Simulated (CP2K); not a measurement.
# CH4Se (SMILES C[SeH]) at PM6

Aim: the vertical ionisation energy of CH4Se at PM6, from 2 runs. 

Program for the calculation: CP2K 2026.2.

2 further runs of the same task are left out: 2 that didn't finish.

## (1) The structure to begin with

The species is CH4Se (6 atoms), meant as a singlet with charge 0. As SMILES, `C[SeH]`. Geometry: relaxed at PBE0-D4/def2-TZVP.

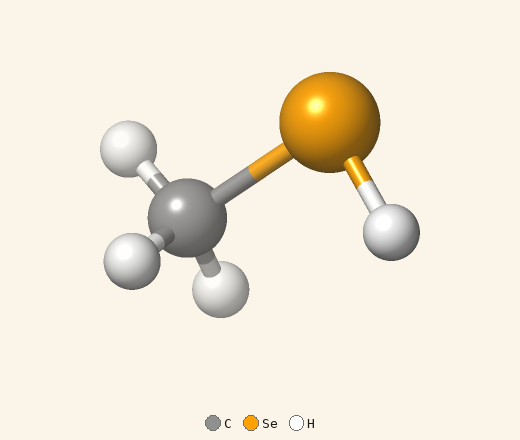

The structure, seen from a chosen angle (carbon grey, selenium orange, hydrogen white).

## (2) The energy at PM6

Input file mol.inp:

```
&global
 project mol
 run_type ENERGY
 print_level MEDIUM
&end global

&force_eval
 method QUICKSTEP
 &dft
  &qs
   method PM6
   eps_default 1.0E-10
   &se
    &coulomb
     cutoff [angstrom] 50
     rc_range [angstrom] 0
    &end coulomb
    &exchange
     cutoff [angstrom] 50
     rc_range [angstrom] 0
    &end exchange
   &end se
  &end qs
  &poisson
   periodic NONE
   poisson_solver ANALYTIC
  &end poisson
  &scf
   scf_guess ATOMIC
   eps_scf 1.0E-07
   max_scf 150
   added_mos 4
   &diagonalization
    algorithm STANDARD
   &end diagonalization
   &mixing
    method DIRECT_P_MIXING
    alpha 0.4
   &end mixing
  &end scf
  &print
   &moments
    periodic F
    reference COM
    max_moment 1
   &end moments
   &mo ON
    energies T
    occupation_numbers T
    ndigits 6
    &each
     qs_scf 0
    &end each
    add_last NUMERIC
   &end mo
   &hirshfeld OFF
   &end hirshfeld
  &end print
 &end dft
 &subsys
  &cell
   abc 18.1 18.9 18.5
   periodic NONE
  &end cell
  &coord
   C     -0.134400    -0.353500    -0.393800
   Se     0.854300     0.256800     1.170700
   H     -1.197900    -0.413200    -0.174800
   H      0.243900    -1.350000    -0.617200
   H      0.051300     0.300400    -1.242700
   H      0.182800     1.559600     1.257800
  &end coord
  &topology
   &center_coordinates
   &end center_coordinates
  &end topology
 &end subsys
&end force_eval
```

On the command line:

```console
$ OMP_NUM_THREADS=1 cp2k.psmp -i mol.inp -o mol.out
```

What it wrote:

```text
CP2K| version string:                                       CP2K version 2026.2
[...]
 GLOBAL| Method name                                                        CP2K
[...]
 GLOBAL| Run type                                                         ENERGY
[...]
                             - Atoms:                                          6
[...]
                             - Spherical basis functions:                     12
[...]
 Number of electrons:                                                         14
[...]
     1 P_Mix/Diag. 0.40E+00    0.0     0.87252085        -8.5788644388 -8.58E+00
[...]
    15 DIIS/Diag.  0.10E-06    0.0     0.00000008       -11.6990958465 -4.28E-13
  *** SCF run converged in    15 steps ***
  Core-core repulsion energy [eV]:                            442.69241614808033
  Core Hamiltonian energy [eV]:                              -481.83753066800125
  Two-electron integral energy [eV]:                         -558.40694666869774
  Electronic energy [eV]:                                    -761.04100400235018
  Total energy [eV]:                                         -318.34858785426979
  Atomic reference energy [eV]:                               318.26636588026713
  Heat of formation [kcal/mol]:                                -1.89608391454780
[...]
 SE_DIPOLE| Moment [Debye]          0.87875035      -0.55664677       0.65471080
 SE_DIPOLE| Derivative [a.u.]       0.00000000       0.00000000       0.00000000
 ENERGY| Total FORCE_EVAL ( QS ) energy [hartree]            -11.699095846518922
[...]
```

Wall time 0.26 s (1 thread of Arm Neoverse V1, shared host).

## (3) The doublet cation at the same level

Input file job.inp:

```
&GLOBAL
  PROJECT job
  RUN_TYPE ENERGY
  PRINT_LEVEL MEDIUM
&END GLOBAL
&FORCE_EVAL
  METHOD QS
  &DFT
    CHARGE 1
    MULTIPLICITY 2
    SPIN_POLARIZED T
    ! Quickstep
    &QS
      METHOD PM6
      EPS_DEFAULT 1.0E-10
      &SE
        &COULOMB
          CUTOFF [angstrom] 50
          RC_RANGE [angstrom] 0
        &END COULOMB
        &EXCHANGE
          CUTOFF [angstrom] 50
          RC_RANGE [angstrom] 0
        &END EXCHANGE
      &END SE
    &END QS
    &POISSON
      PERIODIC NONE
      POISSON_SOLVER ANALYTIC
    &END POISSON
    ! SCF settings
    &SCF
      SCF_GUESS ATOMIC
      EPS_SCF 1.0E-07
      MAX_SCF 150
      ADDED_MOS 4
      &DIAGONALIZATION
        ALGORITHM STANDARD
      &END DIAGONALIZATION
      &MIXING
        METHOD DIRECT_P_MIXING
        ALPHA 0.4
      &END MIXING
    &END SCF
    ! extra output
    &PRINT
      &MOMENTS
        PERIODIC F
        REFERENCE COM
        MAX_MOMENT 1
      &END MOMENTS
      &MO ON
        ENERGIES T
        OCCUPATION_NUMBERS T
        NDIGITS 6
        &EACH
          QS_SCF 0
        &END EACH
        ADD_LAST NUMERIC
      &END MO
      &HIRSHFELD OFF
      &END HIRSHFELD
    &END PRINT
  &END DFT
  &SUBSYS
    &CELL
      ABC 18.1 18.9 18.5
      PERIODIC NONE
    &END CELL
    &COORD
      C     -0.134400    -0.353500    -0.393800
      Se     0.854300     0.256800     1.170700
      H     -1.197900    -0.413200    -0.174800
      H      0.243900    -1.350000    -0.617200
      H      0.051300     0.300400    -1.242700
      H      0.182800     1.559600     1.257800
    &END COORD
    &TOPOLOGY
      &CENTER_COORDINATES
      &END CENTER_COORDINATES
    &END TOPOLOGY
  &END SUBSYS
&END FORCE_EVAL
```

On the command line:

```console
$ OMP_NUM_THREADS=1 cp2k.psmp -i job.inp > job.out 2>&1
```

What it wrote:

```text
CP2K| version string:                                       CP2K version 2026.2
[...]
 GLOBAL| Method name                                                        CP2K
[...]
 GLOBAL| Run type                                                         ENERGY
[...]
                             - Atoms:                                          6
[...]
                             - Spherical basis functions:                     12
[...]
 Number of electrons:                                                          7
[...]
     1 P_Mix/Diag. 0.40E+00    0.0     0.51902752        -8.2000855338 -8.20E+00
[...]
    22 DIIS/Diag.  0.48E-07    0.0     0.00000004       -11.3918875815 -1.21E-13
  *** SCF run converged in    22 steps ***
  Core-core repulsion energy [eV]:                            442.69241614808033
  Core Hamiltonian energy [eV]:                              -453.44674907764880
  Two-electron integral energy [eV]:                         -598.46938580431208
  Electronic energy [eV]:                                    -752.68144197980484
  Total energy [eV]:                                         -309.98902583172452
  Atomic reference energy [eV]:                               318.26636588026713
  Heat of formation [kcal/mol]:                               190.88001123369793
[...]
 SE_DIPOLE| Moment [Debye]          0.96184849      -0.92756335       0.50384300
 SE_DIPOLE| Derivative [a.u.]       0.00000000       0.00000000       0.00000000
 ENERGY| Total FORCE_EVAL ( QS ) energy [hartree]            -11.391887581529080
[...]
```

Run time: 0.3 s. Hardware: 1 thread of Arm Neoverse V1, shared host.

## (4) What came out

At PM6:

| quantity | value |
| --- | --- |
| singlet CH4Se: total energy | -11.69910 Eh |
| singlet CH4Se: dipole moment | 1.23 D |
| singlet CH4Se: HOMO energy | -8.48 eV |
| singlet CH4Se: LUMO energy | 0.48 eV |
| singlet CH4Se: HOMO–LUMO gap | 8.96 eV |
| singlet CH4Se: heat of formation | -1.9 kcal/mol |
| doublet cation: total energy | -11.39189 Eh |
| doublet cation: HOMO energy (highest over α and β) | -16.01 eV |
| doublet cation: LUMO energy (lowest over α and β) | -8.23 eV |
| doublet cation: heat of formation | 190.9 kcal/mol |
| vertical ionisation energy (to the doublet cation) | 8.360 eV |

What this shows: Removing an electron at fixed nuclei costs 8.36 eV (193 kcal/mol).
